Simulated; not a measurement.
# Run report: GaH3Cl2, molecular dynamics (part 3 of 4)

The same run, continued: GaH3Cl2; RKS PBE-D4/def2-SVP. It belongs to a series of runs on one base structure; here: dynamics from the highest image of the converged band.

Geometry of the input (Å):
```
Ga 0.1217  -0.2389  -0.0758
H  0.1113  0.2735  1.5463
Cl 2.1012  -0.0149  -0.9043
H  -1.2099  -0.1545  -0.8787
Cl 0.1012  -2.3178  1.3273
H  0.1074  -0.8594  1.7592
```

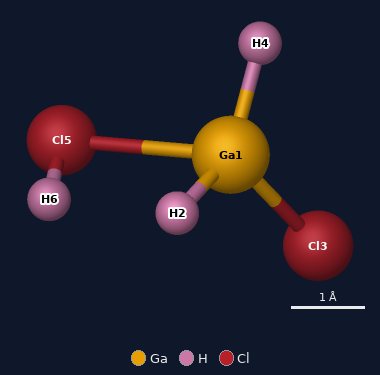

**Figure 1.** The geometry at step 66 of the log (ball-and-stick view, seen at a tilt; atoms are numbered from 1 in the order of the input).

Trajectory as extended XYZ, continued
```
6
Properties=species:S:1:pos:R:3:forces:R:3 step=6 time_fs=3.0 energy=-77440.28551 temperature=66.0
Ga    0.1209   -0.2388   -0.0754    0.4488   0.3342   0.3026
H     0.1221    0.3073    1.5333   -0.0473  -0.1173  -0.1898
Cl    2.1022   -0.0154   -0.9044   -0.0002  -0.0351  -0.0365
H    -1.1906   -0.1722   -0.8452   -0.4453  -0.0247  -0.3383
Cl    0.1017   -2.3166    1.3268   -0.0345  -0.2574   0.0071
H     0.0786   -0.9109    1.7310    0.0784   0.1002   0.2549
6
Properties=species:S:1:pos:R:3:forces:R:3 step=9 time_fs=4.5 energy=-77440.27842 temperature=52.3
Ga    0.1207   -0.2386   -0.0751    0.4831   0.4747   0.2997
H     0.1262    0.3210    1.5216   -0.0634  -0.1302  -0.2155
Cl    2.1026   -0.0156   -0.9044   -0.0014  -0.0506  -0.0555
H    -1.1929   -0.1817   -0.8376   -0.4731  -0.0458  -0.3855
Cl    0.1020   -2.3162    1.3266   -0.0426  -0.4034   0.0103
H     0.0663   -0.9339    1.7238    0.0974   0.1552   0.3465
6
Properties=species:S:1:pos:R:3:forces:R:3 step=12 time_fs=6.0 energy=-77440.28158 temperature=58.4
Ga    0.1206   -0.2383   -0.0747    0.3332   0.5739   0.1656
H     0.1290    0.3320    1.5053   -0.0754  -0.1131  -0.1795
Cl    2.1031   -0.0159   -0.9046   -0.0004  -0.0636  -0.0752
H    -1.2051   -0.1923   -0.8382   -0.3181  -0.0688  -0.3226
Cl    0.1022   -2.3160    1.3263   -0.0461  -0.5152   0.0225
H     0.0562   -0.9537    1.7240    0.1068   0.1868   0.3892
6
Properties=species:S:1:pos:R:3:forces:R:3 step=15 time_fs=7.5 energy=-77440.28956 temperature=73.7
Ga    0.1207   -0.2377   -0.0742    0.0655   0.6203  -0.0598
H     0.1301    0.3405    1.4853   -0.0838  -0.0708  -0.0836
Cl    2.1036   -0.0163   -0.9047    0.0024  -0.0738  -0.0942
H    -1.2240   -0.2043   -0.8455   -0.0477  -0.0867  -0.1886
Cl    0.1024   -2.3162    1.3261   -0.0471  -0.5593   0.0524
H     0.0483   -0.9695    1.7325    0.1106   0.1703   0.3737
6
Properties=species:S:1:pos:R:3:forces:R:3 step=18 time_fs=9.0 energy=-77440.29424 temperature=82.7
Ga    0.1207   -0.2370   -0.0738   -0.2175   0.6159  -0.3099
H     0.1295    0.3476    1.4636   -0.0887  -0.0120   0.0551
Cl    2.1041   -0.0166   -0.9049    0.0065  -0.0815  -0.1105
H    -1.2438   -0.2181   -0.8569    0.2348  -0.0945  -0.0415
Cl    0.1026   -2.3167    1.3259   -0.0476  -0.5230   0.1046
H     0.0428   -0.9818    1.7489    0.1124   0.0951   0.3022
6
Properties=species:S:1:pos:R:3:forces:R:3 step=21 time_fs=10.5 energy=-77440.29386 temperature=82.1
Ga    0.1207   -0.2361   -0.0734   -0.4350   0.5792  -0.5190
H     0.1269    0.3544    1.4430   -0.0899   0.0499   0.2025
Cl    2.1045   -0.0170   -0.9052    0.0111  -0.0873  -0.1228
H    -1.2588   -0.2340   -0.8693    0.4486  -0.0924   0.0727
Cl    0.1027   -2.3174    1.3258   -0.0477  -0.4244   0.1764
H     0.0397   -0.9920    1.7717    0.1128  -0.0251   0.1902
6
Properties=species:S:1:pos:R:3:forces:R:3 step=24 time_fs=12.0 energy=-77440.29377 temperature=82.0
Ga    0.1205   -0.2351   -0.0732   -0.5456   0.5401  -0.6330
H     0.1224    0.3622    1.4268   -0.0870   0.0977   0.3123
Cl    2.1050   -0.0175   -0.9056    0.0156  -0.0918  -0.1303
H    -1.2642   -0.2518   -0.8802    0.5527  -0.0845   0.1297
Cl    0.1029   -2.3185    1.3258   -0.0459  -0.3056   0.2567
H     0.0391   -1.0029    1.7987    0.1102  -0.1559   0.0646
6
Properties=species:S:1:pos:R:3:forces:R:3 step=27 time_fs=13.5 energy=-77440.30086 temperature=95.7
Ga    0.1202   -0.2338   -0.0732   -0.5376   0.5290  -0.6151
H     0.1160    0.3721    1.4172   -0.0799   0.1155   0.3423
Cl    2.1055   -0.0180   -0.9060    0.0200  -0.0955  -0.1329
H    -1.2580   -0.2715   -0.8883    0.5352  -0.0761   0.1206
Cl    0.1029   -2.3197    1.3260   -0.0398  -0.2154   0.3285
H     0.0408   -1.0170    1.8270    0.1021  -0.2575  -0.0435
6
Properties=species:S:1:pos:R:3:forces:R:3 step=30 time_fs=15.0 energy=-77440.31673 temperature=126.3
Ga    0.1197   -0.2324   -0.0734   -0.4172   0.5647  -0.4569
H     0.1080    0.3845    1.4147   -0.0684   0.0970   0.2750
Cl    2.1060   -0.0186   -0.9065    0.0248  -0.0988  -0.1310
H    -1.2404   -0.2928   -0.8940    0.4018  -0.0729   0.0455
Cl    0.1030   -2.3211    1.3263   -0.0279  -0.1942   0.3733
H     0.0447   -1.0366    1.8545    0.0870  -0.2958  -0.1059
6
Properties=species:S:1:pos:R:3:forces:R:3 step=33 time_fs=16.5 energy=-77440.33523 temperature=162.0
Ga    0.1191   -0.2308   -0.0737   -0.2099   0.6472  -0.1879
H     0.0984    0.3988    1.4181   -0.0538   0.0493   0.1276
Cl    2.1066   -0.0193   -0.9071    0.0307  -0.1015  -0.1257
H    -1.2142   -0.3157   -0.8989    0.1775  -0.0794  -0.0848
Cl    0.1030   -2.3226    1.3269   -0.0104  -0.2671   0.3743
H     0.0504   -1.0624    1.8798    0.0658  -0.2486  -0.1035
6
Properties=species:S:1:pos:R:3:forces:R:3 step=36 time_fs=18.0 energy=-77440.34770 temperature=186.1
Ga    0.1185   -0.2290   -0.0741    0.0292   0.7571   0.1246
H     0.0877    0.4143    1.4242   -0.0382  -0.0105  -0.0563
Cl    2.1071   -0.0200   -0.9078    0.0388  -0.1032  -0.1182
H    -1.1844   -0.3403   -0.9055   -0.0824  -0.0963  -0.2400
Cl    0.1031   -2.3243    1.3277    0.0108  -0.4352   0.3221
H     0.0576   -1.0934    1.9030    0.0417  -0.1121  -0.0322
6
Properties=species:S:1:pos:R:3:forces:R:3 step=39 time_fs=19.5 energy=-77440.35234 temperature=195.2
Ga    0.1178   -0.2270   -0.0745    0.2156   0.8607   0.3885
H     0.0762    0.4295    1.4290   -0.0246  -0.0638  -0.2264
Cl    2.1077   -0.0208   -0.9085    0.0493  -0.1032  -0.1095
H    -1.1562   -0.3670   -0.9173   -0.2913  -0.1162  -0.3664
Cl    0.1031   -2.3262    1.3287    0.0317  -0.6587   0.2265
H     0.0657   -1.1268    1.9256    0.0194   0.0811   0.0872
6
Properties=species:S:1:pos:R:3:forces:R:3 step=42 time_fs=21.0 energy=-77440.35763 temperature=205.5
Ga    0.1172   -0.2247   -0.0747    0.2668   0.9191   0.5141
H     0.0641    0.4433    1.4291   -0.0160  -0.0961  -0.3416
Cl    2.1083   -0.0216   -0.9094    0.0617  -0.1010  -0.1002
H    -1.1341   -0.3962   -0.9369   -0.3638  -0.1239  -0.4031
Cl    0.1032   -2.3286    1.3298    0.0479  -0.8445   0.1302
H     0.0742   -1.1584    1.9501    0.0035   0.2464   0.2006
6
Properties=species:S:1:pos:R:3:forces:R:3 step=45 time_fs=22.5 energy=-77440.37273 temperature=234.7
Ga    0.1167   -0.2221   -0.0748    0.1576   0.9031   0.4537
H     0.0517    0.4552    1.4220   -0.0138  -0.0980  -0.3780
Cl    2.1089   -0.0225   -0.9102    0.0749  -0.0967  -0.0906
H    -1.1195   -0.4280   -0.9649   -0.2717  -0.1040  -0.3198
Cl    0.1033   -2.3314    1.3310    0.0574  -0.8817   0.0986
H     0.0828   -1.1849    1.9787   -0.0044   0.2772   0.2361
6
Properties=species:S:1:pos:R:3:forces:R:3 step=48 time_fs=24.0 energy=-77440.39460 temperature=276.8
Ga    0.1162   -0.2193   -0.0747   -0.0587   0.8077   0.2232
H     0.0390    0.4650    1.4068   -0.0187  -0.0648  -0.3284
Cl    2.1096   -0.0235   -0.9112    0.0882  -0.0909  -0.0805
H    -1.1106   -0.4620   -0.9997   -0.0662  -0.0536  -0.1417
Cl    0.1034   -2.3348    1.3323    0.0625  -0.7310   0.1712
H     0.0913   -1.2058    2.0122   -0.0072   0.1325   0.1562
6
Properties=species:S:1:pos:R:3:forces:R:3 step=51 time_fs=25.5 energy=-77440.41089 temperature=308.2
Ga    0.1157   -0.2162   -0.0746   -0.2907   0.6531  -0.1148
H     0.0258    0.4734    1.3847   -0.0302   0.0023  -0.2023
Cl    2.1103   -0.0245   -0.9122    0.1012  -0.0848  -0.0697
H    -1.1031   -0.4971   -1.0374    0.1619   0.0151   0.0699
Cl    0.1036   -2.3386    1.3337    0.0673  -0.4717   0.3179
H     0.0997   -1.2240    2.0490   -0.0094  -0.1140  -0.0010
6
Properties=species:S:1:pos:R:3:forces:R:3 step=54 time_fs=27.0 energy=-77440.41627 temperature=318.7
Ga    0.1151   -0.2128   -0.0745   -0.4648   0.4730  -0.4830
H     0.0120    0.4819    1.3583   -0.0472   0.0933  -0.0259
Cl    2.1111   -0.0255   -0.9132    0.1135  -0.0792  -0.0575
H    -1.0922   -0.5319   -1.0738    0.3376   0.0829   0.2545
Cl    0.1038   -2.3427    1.3353    0.0734  -0.2394   0.4580
H     0.1078   -1.2446    2.0858   -0.0125  -0.3307  -0.1462
6
Properties=species:S:1:pos:R:3:forces:R:3 step=57 time_fs=28.5 energy=-77440.41853 temperature=323.3
Ga    0.1144   -0.2094   -0.0746   -0.5459   0.3049  -0.8034
H    -0.0028    0.4925    1.3314   -0.0663   0.1870   0.1571
Cl    2.1120   -0.0267   -0.9142    0.1252  -0.0738  -0.0427
H    -1.0742   -0.5650   -1.1047    0.4226   0.1335   0.3744
Cl    0.1040   -2.3470    1.3371    0.0789  -0.1393   0.5105
H     0.1157   -1.2721    2.1196   -0.0145  -0.4122  -0.1959
6
Properties=species:S:1:pos:R:3:forces:R:3 step=60 time_fs=30.0 energy=-77440.42764 temperature=340.9
Ga    0.1135   -0.2058   -0.0749   -0.5290   0.1852  -0.9997
H    -0.0190    0.5070    1.3078   -0.0815   0.2533   0.2908
Cl    2.1129   -0.0278   -0.9153    0.1361  -0.0677  -0.0238
H    -1.0472   -0.5952   -1.1277    0.4065   0.1557   0.4118
Cl    0.1043   -2.3514    1.3393    0.0804  -0.2089   0.4290
H     0.1233   -1.3081    2.1494   -0.0124  -0.3176  -0.1081
6
Properties=species:S:1:pos:R:3:forces:R:3 step=63 time_fs=31.5 energy=-77440.44435 temperature=373.1
Ga    0.1124   -0.2022   -0.0755   -0.4253   0.1449  -1.0110
H    -0.0370    0.5269    1.2903   -0.0857   0.2642   0.3263
Cl    2.1139   -0.0290   -0.9164    0.1461  -0.0598   0.0000
H    -1.0116   -0.6221   -1.1419    0.2936   0.1429   0.3617
Cl    0.1047   -2.3559    1.3417    0.0756  -0.4031   0.2274
H     0.1306   -1.3508    2.1770   -0.0043  -0.0892   0.0956
6
Properties=species:S:1:pos:R:3:forces:R:3 step=66 time_fs=33.0 energy=-77440.46199 temperature=407.2
Ga    0.1112   -0.1986   -0.0764   -0.2558   0.1970  -0.8233
H    -0.0568    0.5524    1.2796   -0.0736   0.2091   0.2493
Cl    2.1150   -0.0302   -0.9175    0.1550  -0.0492   0.0280
H    -0.9699   -0.6460   -1.1486    0.1004   0.0929   0.2301
Cl    0.1051   -2.3606    1.3443    0.0667  -0.5857   0.0075
H     0.1378   -1.3955    2.2067    0.0073   0.1359   0.3084
6
Properties=species:S:1:pos:R:3:forces:R:3 step=69 time_fs=34.5 energy=-77440.47534 temperature=432.9
Ga    0.1100   -0.1948   -0.0776   -0.0547   0.3240  -0.4910
H    -0.0782    0.5823    1.2742   -0.0463   0.1027   0.0900
Cl    2.1162   -0.0315   -0.9186    0.1628  -0.0361   0.0585
H    -0.9260   -0.6680   -1.1503   -0.1376   0.0122   0.0427
Cl    0.1055   -2.3657    1.3469    0.0608  -0.5951  -0.0729
H     0.1452   -1.4374    2.2429    0.0150   0.1923   0.3726
6
Properties=species:S:1:pos:R:3:forces:R:3 step=72 time_fs=36.0 energy=-77440.48120 temperature=444.3
Ga    0.1087   -0.1910   -0.0789    0.1258   0.4774  -0.1280
H    -0.1005    0.6144    1.2706   -0.0104  -0.0240  -0.0944
Cl    2.1175   -0.0328   -0.9196    0.1683  -0.0213   0.0893
H    -0.8851   -0.6897   -1.1511   -0.3606  -0.0770  -0.1448
Cl    0.1060   -2.3711    1.3494    0.0648  -0.3907   0.0661
H     0.1529   -1.4756    2.2866    0.0120   0.0356   0.2117
6
Properties=species:S:1:pos:R:3:forces:R:3 step=75 time_fs=37.5 energy=-77440.47902 temperature=440.2
Ga    0.1074   -0.1870   -0.0803    0.2260   0.5919   0.1324
H    -0.1231    0.6460    1.2651    0.0249  -0.1379  -0.2490
Cl    2.1190   -0.0341   -0.9206    0.1696  -0.0066   0.1183
H    -0.8519   -0.7130   -1.1550   -0.4975  -0.1378  -0.2558
Cl    0.1065   -2.3768    1.3520    0.0771  -0.0999   0.3358
H     0.1608   -1.5132    2.3348    0.0000  -0.2098  -0.0817
6
Properties=species:S:1:pos:R:3:forces:R:3 step=78 time_fs=39.0 energy=-77440.47702 temperature=436.4
Ga    0.1062   -0.1829   -0.0816    0.2118   0.6122   0.1961
H    -0.1451    0.6747    1.2543    0.0516  -0.2148  -0.3373
Cl    2.1205   -0.0354   -0.9216    0.1642   0.0064   0.1443
H    -0.8291   -0.7391   -1.1641   -0.5040  -0.1362  -0.2338
Cl    0.1071   -2.3826    1.3548    0.0886   0.1136   0.5635
H     0.1688   -1.5551    2.3812   -0.0122  -0.3813  -0.3328
6
Properties=species:S:1:pos:R:3:forces:R:3 step=81 time_fs=40.5 energy=-77440.48408 temperature=450.0
Ga    0.1051   -0.1785   -0.0829    0.1032   0.5192   0.0519
H    -0.1661    0.6988    1.2364    0.0641  -0.2403  -0.3424
Cl    2.1221   -0.0367   -0.9224    0.1508   0.0165   0.1672
H    -0.8170   -0.7681   -1.1780   -0.3931  -0.0661  -0.0845
Cl    0.1077   -2.3882    1.3579    0.0903   0.1654   0.6194
H     0.1764   -1.6050    2.4207   -0.0153  -0.3947  -0.4117
6
Properties=species:S:1:pos:R:3:forces:R:3 step=84 time_fs=42.0 energy=-77440.49645 temperature=473.8
Ga    0.1040   -0.1740   -0.0842   -0.0392   0.3338  -0.2370
H    -0.1857    0.7178    1.2113    0.0600  -0.2083  -0.2625
Cl    2.1238   -0.0380   -0.9231    0.1294   0.0235   0.1873
H    -0.8132   -0.7985   -1.1937   -0.2229   0.0456   0.1280
Cl    0.1084   -2.3938    1.3614    0.0769   0.0613   0.4620
H     0.1838   -1.6632    2.4518   -0.0043  -0.2559  -0.2778
6
Properties=species:S:1:pos:R:3:forces:R:3 step=87 time_fs=43.5 energy=-77440.50200 temperature=484.4
Ga    0.1029   -0.1694   -0.0855   -0.1545   0.0989  -0.5804
H    -0.2040    0.7325    1.1806    0.0396  -0.1220  -0.1115
Cl    2.1256   -0.0393   -0.9237    0.1018   0.0280   0.2052
H    -0.8143   -0.8279   -1.2066   -0.0566   0.1590   0.3271
Cl    0.1091   -2.3994    1.3652    0.0505  -0.1214   0.1534
H     0.1911   -1.7268    2.4771    0.0192  -0.0425   0.0062
6
Properties=species:S:1:pos:R:3:forces:R:3 step=90 time_fs=45.0 energy=-77440.49712 temperature=475.2
Ga    0.1018   -0.1648   -0.0870   -0.2092  -0.1365  -0.8932
H    -0.2215    0.7446    1.1476    0.0084   0.0007   0.0777
Cl    2.1274   -0.0405   -0.9242    0.0703   0.0308   0.2212
H    -0.8166   -0.8539   -1.2126    0.0642   0.2418   0.4599
Cl    0.1098   -2.4050    1.3690    0.0231  -0.2588  -0.1296
H     0.1989   -1.7913    2.5025    0.0433   0.1221   0.2640
6
Properties=species:S:1:pos:R:3:forces:R:3 step=93 time_fs=46.5 energy=-77440.49161 temperature=464.6
Ga    0.1006   -0.1602   -0.0888   -0.1989  -0.3196  -1.1006
H    -0.2388    0.7567    1.1162   -0.0213   0.1242   0.2530
Cl    2.1293   -0.0418   -0.9246    0.0370   0.0332   0.2354
H    -0.8177   -0.8747   -1.2088    0.1203   0.2749   0.5029
Cl    0.1106   -2.4108    1.3728    0.0122  -0.2573  -0.1823
H     0.2075   -1.8535    2.5332    0.0507   0.1447   0.2916
6
Properties=species:S:1:pos:R:3:forces:R:3 step=96 time_fs=48.0 energy=-77440.49255 temperature=466.4
Ga    0.0993   -0.1557   -0.0910   -0.1369  -0.3971  -1.1412
H    -0.2566    0.7714    1.0902   -0.0320   0.2024   0.3563
Cl    2.1312   -0.0430   -0.9248    0.0034   0.0359   0.2479
H    -0.8163   -0.8898   -1.1944    0.1064   0.2499   0.4516
Cl    0.1114   -2.4167    1.3765    0.0252  -0.1387   0.0396
H     0.2172   -1.9127    2.5697    0.0339   0.0477   0.0458
6
Properties=species:S:1:pos:R:3:forces:R:3 step=99 time_fs=49.5 energy=-77440.49594 temperature=472.8
Ga    0.0980   -0.1513   -0.0935   -0.0406  -0.3339  -0.9888
H    -0.2750    0.7903    1.0716   -0.0096   0.2010   0.3514
Cl    2.1331   -0.0442   -0.9248   -0.0306   0.0390   0.2585
H    -0.8128   -0.8995   -1.1703    0.0255   0.1660   0.3150
Cl    0.1122   -2.4227    1.3803    0.0510  -0.0089   0.3696
H     0.2276   -1.9709    2.6070    0.0044  -0.0631  -0.3056
6
Properties=species:S:1:pos:R:3:forces:R:3 step=101 time_fs=50.5 energy=-77440.49689 temperature=474.6
Ga    0.0971   -0.1485   -0.0953    0.0351  -0.2158  -0.7943
H    -0.2874    0.8053    1.0635    0.0247   0.1540   0.2904
Cl    2.1344   -0.0450   -0.9248   -0.0537   0.0410   0.2644
H    -0.8100   -0.9039   -1.1503   -0.0589   0.0820   0.1880
Cl    0.1127   -2.4268    1.3829    0.0656   0.0398   0.5405
H     0.2346   -2.0103    2.6287   -0.0127  -0.1010  -0.4890
6
Properties=species:S:1:pos:R:3:forces:R:3 step=104 time_fs=52.0 energy=-77440.49520 temperature=471.4
Ga    0.0958   -0.1442   -0.0982    0.1524   0.0358  -0.4274
H    -0.3054    0.8304    1.0562    0.0957   0.0361   0.1441
Cl    2.1363   -0.0462   -0.9246   -0.0898   0.0435   0.2712
H    -0.8071   -0.9094   -1.1174   -0.2076  -0.0666  -0.0239
Cl    0.1135   -2.4328    1.3870    0.0714   0.0364   0.6158
H     0.2449   -2.0712    2.6523   -0.0221  -0.0852  -0.5798
6
Properties=species:S:1:pos:R:3:forces:R:3 step=107 time_fs=53.5 energy=-77440.48989 temperature=461.1
Ga    0.0946   -0.1400   -0.1013    0.2465   0.2962  -0.0768
H    -0.3213    0.8562    1.0520    0.1716  -0.0981  -0.0174
Cl    2.1381   -0.0473   -0.9242   -0.1283   0.0445   0.2749
H    -0.8087   -0.9162   -1.0850   -0.3357  -0.2016  -0.2051
Cl    0.1144   -2.4388    1.3916    0.0504  -0.0390   0.4390
H     0.2547   -2.1339    2.6639   -0.0044  -0.0019  -0.4147
6
Properties=species:S:1:pos:R:3:forces:R:3 step=110 time_fs=55.0 energy=-77440.48192 temperature=445.8
Ga    0.0934   -0.1356   -0.1044    0.2767   0.4692   0.1481
H    -0.3336    0.8800    1.0474    0.2324  -0.2070  -0.1461
Cl    2.1398   -0.0484   -0.9237   -0.1688   0.0431   0.2748
H    -0.8174   -0.9273   -1.0568   -0.3828  -0.2689  -0.2923
Cl    0.1153   -2.4448    1.3964    0.0051  -0.1370   0.0795
H     0.2645   -2.1965    2.6668    0.0374   0.1006  -0.0641
6
Properties=species:S:1:pos:R:3:forces:R:3 step=113 time_fs=56.5 energy=-77440.47512 temperature=432.7
Ga    0.0923   -0.1311   -0.1075    0.2202   0.4930   0.1950
H    -0.3409    0.8993    1.0398    0.2652  -0.2636  -0.2142
Cl    2.1415   -0.0495   -0.9230   -0.2097   0.0391   0.2704
H    -0.8342   -0.9440   -1.0347   -0.3145  -0.2352  -0.2592
Cl    0.1163   -2.4509    1.4012   -0.0448  -0.2018  -0.2676
H     0.2751   -2.2570    2.6684    0.0835   0.1685   0.2756
6
Properties=species:S:1:pos:R:3:forces:R:3 step=116 time_fs=58.0 energy=-77440.47407 temperature=430.6
Ga    0.0912   -0.1265   -0.1105    0.0977   0.3657   0.0848
H    -0.3426    0.9131    1.0277    0.2648  -0.2558  -0.2111
Cl    2.1430   -0.0505   -0.9221   -0.2485   0.0329   0.2616
H    -0.8575   -0.9656   -1.0181   -0.1483  -0.1132  -0.1360
Cl    0.1172   -2.4571    1.4059   -0.0683  -0.2071  -0.3678
H     0.2875   -2.3140    2.6754    0.1027   0.1776   0.3685
6
Properties=species:S:1:pos:R:3:forces:R:3 step=119 time_fs=59.5 energy=-77440.47467 temperature=431.6
Ga    0.0902   -0.1218   -0.1134   -0.0372   0.1337  -0.1178
H    -0.3386    0.9215    1.0112    0.2325  -0.1833  -0.1388
Cl    2.1443   -0.0516   -0.9210   -0.2830   0.0252   0.2489
H    -0.8840   -0.9896   -1.0043    0.0583   0.0483   0.0146
Cl    0.1180   -2.4634    1.4104   -0.0492  -0.1770  -0.1541
H     0.3020   -2.3673    2.6899    0.0786   0.1531   0.1473
6
Properties=species:S:1:pos:R:3:forces:R:3 step=122 time_fs=61.0 energy=-77440.46684 temperature=416.5
Ga    0.0892   -0.1170   -0.1165   -0.1335  -0.1385  -0.3444
H    -0.3296    0.9260    0.9918    0.1757  -0.0577  -0.0121
Cl    2.1455   -0.0526   -0.9198   -0.3113   0.0166   0.2331
H    -0.9093   -1.0126   -0.9903    0.2451   0.1967   0.1374
Cl    0.1188   -2.4699    1.4148   -0.0042  -0.1535   0.2008
H     0.3181   -2.4172    2.7073    0.0282   0.1364  -0.2147
```

Time and hardware: the PBE-D4/def2-SVP dynamics run behind this (6 atoms in its input) took 7.2 min on one thread of Arm Neoverse V1, with a peak memory of 0.12 GiB. The command was `dft run input.yaml --threads 1 --pin off --max-ram 2048MiB --backend cpu --events-out ev --progress --plain --runs-dir out`. The host was shared with other jobs. The program was a development build.
